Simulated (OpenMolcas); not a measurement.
SiCl$_{2}$: single-point calculation (part 1 of 2)

System: SiCl$_{2}$.
Method: CASPT2/ANO-RCC-VTZP, DKH2 (OpenMolcas 26.06).

The atoms were displaced at random from an optimised geometry.

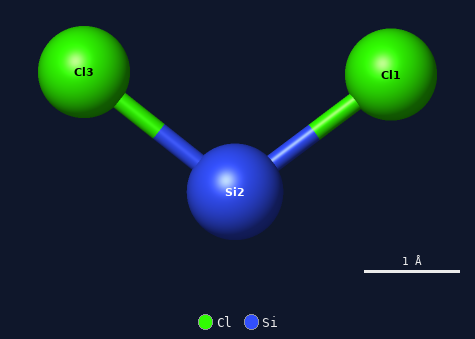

*The structure (ball-and-stick view, seen on its broad side; atoms are numbered from 1 in the order of the input).*

Bond lengths as drawn: Cl–Si 2.03 to 2.06 Å.

## The input
```
* Cl2Si CASPT2
>>> EXPORT MOLCAS_PRINT=2

&GATEWAY
  COORD
  3
  angstrom
  Cl       0.302153       1.653914       0.299050
  Si      -0.776659       0.023219      -0.361012
  Cl       0.414977      -1.575049       0.025205
  BASIS = ANO-RCC-VTZP
  GROUP = NoSym
  RICD

&SEWARD

&RASSCF
  FILEORB = $CurrDir/step2.RasOrb
  SPIN = 1
  NACTEL = 4 0 0
  INACTIVE = 22
  RAS2 = 4
  ORBLISTING = Few
  ORBAPPEAR = Compact

&CASPT2
  IMAGINARY = 0.2
```

Command:
```bash
export MOLCAS_MEM=1860
pymolcas step6.inp > step6.log
```

## Log
```
--- Start Module: gateway ---

                                              &GATEWAY

                       available to each process: 1.9 GB of memory, 1 thread

++    Symmetry information:
      ---------------------

                    Character Table for C1

                             E
                    a        1  x, y, xy, Rz, z, xz, Ry, yz, Rx, I
--

++    Basis set information:
      ----------------------

      Basis set label: CL.ANO-RCC...5S4P2D1F.

      Electronic valence basis set:
      ------------------
      Associated Effective Charge  17.000000 au
      Associated Actual Charge     17.000000 au
      Nuclear Model: Point charge

      Shell  nPrim  nBasis  Cartesian Spherical Contaminant
         s      17       5        X
         p      12       4        X
         d       5       2                 X
         f       4       1                 X

      Basis set label: SI.ANO-RCC...5S4P2D1F.

      Electronic valence basis set:
      ------------------
      Associated Effective Charge  14.000000 au
      Associated Actual Charge     14.000000 au
      Nuclear Model: Point charge

      Shell  nPrim  nBasis  Cartesian Spherical Contaminant
         s      17       5        X
         p      12       4        X
         d       5       2                 X
         f       4       1                 X

      Basis set label: CL.ANO-RCC...5S4P2D1F.

      Electronic valence basis set:
      ------------------
      Associated Effective Charge  17.000000 au
      Associated Actual Charge     17.000000 au
      Nuclear Model: Point charge

      Shell  nPrim  nBasis  Cartesian Spherical Contaminant
         s      17       5        X
         p      12       4        X
         d       5       2                 X
         f       4       1                 X
--

++    Molecular structure info:
      -------------------------

                    ************************************************
                    **** Cartesian Coordinates / bohr, angstrom ****
                    ************************************************

     Center  Label                x              y              z                     x              y              z
        1      CL1              0.570986       3.125444       0.565123              0.302153       1.653914       0.299050
        2      SI2             -1.467673       0.043878      -0.682214             -0.776659       0.023219      -0.361012
        3      CL3              0.784193      -2.976411       0.047631              0.414977      -1.575049       0.025205

                    ***************************************
                    *    InterNuclear Distances / bohr    *
                    ***************************************

               1 CL1           2 SI2           3 CL3
    1 CL1      0.000000
    2 SI2      3.899748        0.000000
    3 CL3      6.127471        3.837410        0.000000

                    *******************************************
                    *    InterNuclear Distances / angstrom    *
                    *******************************************

               1 CL1           2 SI2           3 CL3
    1 CL1      0.000000
    2 SI2      2.063658        0.000000
    3 CL3      3.242518        2.030670        0.000000
--

            Nuclear Potential Energy            170.21522905 au

--- Stop Module: gateway /rc=_RC_ALL_IS_WELL_ ---
--- Module gateway spent 3 seconds ---

--- Start Module: seward ---

                                              &SEWARD

                       available to each process: 1.9 GB of memory, 1 thread

               SEWARD will generate:
                  Multipole Moment integrals up to order  2
                  Kinetic Energy integrals
                  Nuclear Attraction integrals (point charge)
                  One-Electron Hamiltonian integrals
                  Velocity integrals
                  Relativistic Douglas-Kroll-Hess integrals:
                    - Parametrization         : EXP
                    - DKH order of Hamiltonian: 2
                    - DKH order of Properties : 0
                         - multipole moment operators
                         - electric potential operators
                         - contact operators
                  Orbital angular momentum around (  0.0646   0.0658   0.0239 )
                  Velocity quadrupole around (  0.0646   0.0658   0.0239 )
                  Atomic mean-field integrals
                  RI decomposed two-electron repulsion integrals stored Cholesky style
                   - acCD auxiliary basis
                   - CD Threshold:   1.00E-04

                   Integrals are discarded if absolute value <: 1.00E-14
                   Integral cutoff threshold is set to       <: 1.00E-16

            Nuclear Potential Energy            170.21522905 au

      Basis set specifications :
      Symmetry species         a
      Basis functions          102

--- Stop Module: seward /rc=_RC_ALL_IS_WELL_ ---
--- Module seward spent 5 seconds ---

--- Start Module: rasscf ---

                                              &RASSCF

                       available to each process: 1.9 GB of memory, 1 thread

      Header of the ONEINT file:
      --------------------------

      OrdInt status: non-squared

      Cartesian coordinates in angstrom:
      -----------------------------------------------------
      No.  Label        X            Y            Z
      -----------------------------------------------------
       1   CL1        0.30215300   1.65391400   0.29905000
       2   SI2       -0.77665900   0.02321900  -0.36101200
       3   CL3        0.41497700  -1.57504900   0.02520500
      -----------------------------------------------------
      Nuclear repulsion energy =  170.21522905

++    Wave function specifications:
      -----------------------------

      Number of closed shell electrons          44
      Number of electrons in active shells       4
      Max number of holes in RAS1 space          0
      Max nr of electrons in RAS3 space          0
      Number of inactive orbitals               22
      Number of active orbitals                  4
      Number of secondary orbitals              76
      Spin quantum number                      0.0
      State symmetry                             1
--

++    Orbital specifications:
      -----------------------

      Symmetry species                           1
                                                 a
      Frozen orbitals                            0
      Inactive orbitals                         22
      Active orbitals                            4
      RAS1 orbitals                              0
      RAS2 orbitals                              4
      RAS3 orbitals                              0
      Secondary orbitals                        76
      Deleted orbitals                           0
      Number of basis functions                102
--

++    CI expansion specifications:
      ----------------------------

      Number of CSFs                            20
      Number of spin combinations               21
      Number of determinants                    36
      Number of root(s) required                 1
      Root chosen for geometry opt.              1
      CI root used                               1

      highest root included in the CI            1
      max. size of the explicit Hamiltonian     20
--

++    Optimization specifications:
      ----------------------------

      RASSCF algorithm: LK RI/DF
      Maximum number of macro iterations       200
      Maximum number of SX iterations          100
      Threshold for RASSCF energy            1.000E-08
      Threshold for max MO rotation          1.000E-01
      Threshold for max BLB element          1.000E-04
      Level shift parameter                  5.000E-01
      Make Quasi-Newton update
--

      The MO-coefficients are taken from the file:
      step2.RasOrb
      Title: RASSCF average (pseudo-natural) orbitals

      Total molecular charge    0.00

      ************************************************************************************************************************
      *                                            Wave function control section                                             *
      ************************************************************************************************************************

                                         RASSCF iterations: Energy and convergence statistics
                                         ----------------------------------------------------

          iter iter root      energy       change     param      element    value   shift minimum  type update hh:mm:ss
 Nr of preliminary CI iterations:   1
      Total energies have been shifted. Add                -1000.00 au
        1   1  101    1  -210.74092721    0.00E+00  -2.11E-01*  20  34 1 -1.88E-01*  0.09   0.00    SX    NO    0:00:01
        2   1  101    1  -211.26945309   -5.29E-01* -1.19E-01*  18  27 1  1.08E-01*  0.00   0.00    SX    NO    0:00:00
        3   1  101    1  -211.45709747   -1.88E-01*  2.03E-01*  18  27 1  7.17E-02*  0.00   0.00    SX    NO    0:00:00
        4   1   86    1  -211.49909384   -4.20E-02*  1.93E-01*  18  27 1  2.75E-02*  0.00   0.00    SX    NO    0:00:00
        5   1  101    1  -211.50887224   -9.78E-03*  8.86E-02   24  27 1 -1.29E-02*  0.00   1.73    LS   YES    0:00:00
        6   1   66    1  -211.51087016   -2.00E-03*  8.20E-02   24  57 1  6.81E-03*  0.00   1.67    QN   YES    0:00:00
        7   1   80    1  -211.51265172   -1.78E-03* -1.13E-01*  24  39 1  4.09E-03*  0.00   2.44    QN   YES    0:00:00
        8   1   70    1  -211.51451125   -1.86E-03* -1.00E-01*  18  26 1  4.04E-03*  0.00   1.66    QN   YES    0:00:00
        9   1   77    1  -211.51542856   -9.17E-04*  5.01E-02   24  27 1  5.17E-03*  0.00   1.37    QN   YES    0:00:00
       10   1   79    1  -211.51581903   -3.90E-04* -6.40E-02   24  27 1  3.66E-03*  0.00   1.60    QN   YES    0:00:00
       11   1   78    1  -211.51600039   -1.81E-04* -3.34E-02   24  27 1  1.12E-03*  0.00   1.34    QN   YES    0:00:00
       12   1   64    1  -211.51603082   -3.04E-05* -1.79E-02   21  39 1 -2.75E-04*  0.00   1.26    QN   YES    0:00:00
       13   1   63    1  -211.51603584   -5.01E-06* -1.63E-02   24  27 1 -2.04E-04*  0.00   1.22    QN   YES    0:00:00
       14   1   61    1  -211.51603753   -1.69E-06* -2.70E-02   24  27 1 -1.42E-04*  0.00   1.72    QN   YES    0:00:00
       15   1   49    1  -211.51603937   -1.84E-06* -2.94E-02   23  27 1 -1.13E-04*  0.00   1.71    QN   YES    0:00:00
       16   1   49    1  -211.51604107   -1.71E-06* -2.99E-02   18  26 1  1.28E-04*  0.00   2.10    LS   YES    0:00:00
       17   1   62    1  -211.51604168   -6.06E-07*  5.73E-03   24  27 1  2.35E-04*  0.00   1.05    QN   YES    0:00:00
       18   1   60    1  -211.51604277   -1.09E-06*  8.32E-03   24  27 1  1.60E-04*  0.00   2.50    LS   YES    0:00:00
       19   1   60    1  -211.51604355   -7.85E-07*  8.65E-03   24  56 1  6.71E-05   0.00   1.30    QN   YES    0:00:00
       20   1   47    1  -211.51604395   -3.98E-07*  1.11E-02   23  27 1  3.69E-05   0.00   1.64    QN   YES    0:00:00
       21   1   46    1  -211.51604423   -2.82E-07*  7.18E-03   24  27 1 -5.19E-05   0.00   1.49    QN   YES    0:00:00
       22   1   44    1  -211.51604434   -1.07E-07* -3.04E-03   24  27 1 -3.13E-05   0.00   1.37    QN   YES    0:00:00
       23   1   29    1  -211.51604437   -2.51E-08* -7.28E-04   24  34 1  1.07E-05   0.00   1.26    QN   YES    0:00:00
       24   1   26    1  -211.51604437   -4.43E-09   1.25E-04   23  27 1 -3.03E-06   0.00   1.20    QN   YES    0:00:00
      Convergence after 24 iterations
       25   1   26    1  -211.51604437   -6.43E-10   1.25E-04   24  27 1  1.94E-06   0.00   1.20    QN   YES    0:00:00

      ************************************************************************************************************************
                                                      Wave function printout:
                       occupation of active orbitals, and spin coupling of open shells (u,d: Spin up or down)
      ************************************************************************************************************************

      Note: transformation to natural orbitals
      has been made, which may change the order of the CSFs.

      printout of CI-coefficients larger than  0.05 for root  1
      energy=   -1211.516044
      conf/sym  1111     Coeff  Weight
             1  2200  -0.97515 0.95092
            12  0220   0.10940 0.01197
            14  0202   0.19181 0.03679

      Natural orbitals and occupation numbers for root  1
      sym 1:   1.902442   1.999363   0.024573   0.073622

      ************************************************************************************************************************
      *                                                    Final results                                                     *
      ************************************************************************************************************************

++    Final optimization conditions:
      ------------------------------

      Average CI energy                           -1211.51604437
      RASSCF energy for state  1                  -1211.51604437
      Super-CI energy                                -0.00000000
      RASSCF energy change                           -0.00000000
      Max change in MO coefficients               1.329E-04
      Max non-diagonal density matrix element     1.247E-04
      Maximum BLB matrix element                  1.940E-06
      (orbital pair  24,  27 in symmetry   1)
      Norm of electronic gradient            1.050E-05
--

      Final state energy(ies):
      ------------------------

::    RASSCF root number  1 Total energy:  -1211.51604437

++    Molecular orbitals:
      -------------------

      Pseudonatural active orbitals and approximate occupation numbers

      MOLECULAR ORBITALS FOR SYMMETRY SPECIES 1: a
```

The OpenMolcas run behind this (3 atoms in its input) took 30 s of wall time on one thread of Intel Xeon Platinum 8259CL (Skylake/Cascade Lake). The host was shared, so the time is rough.
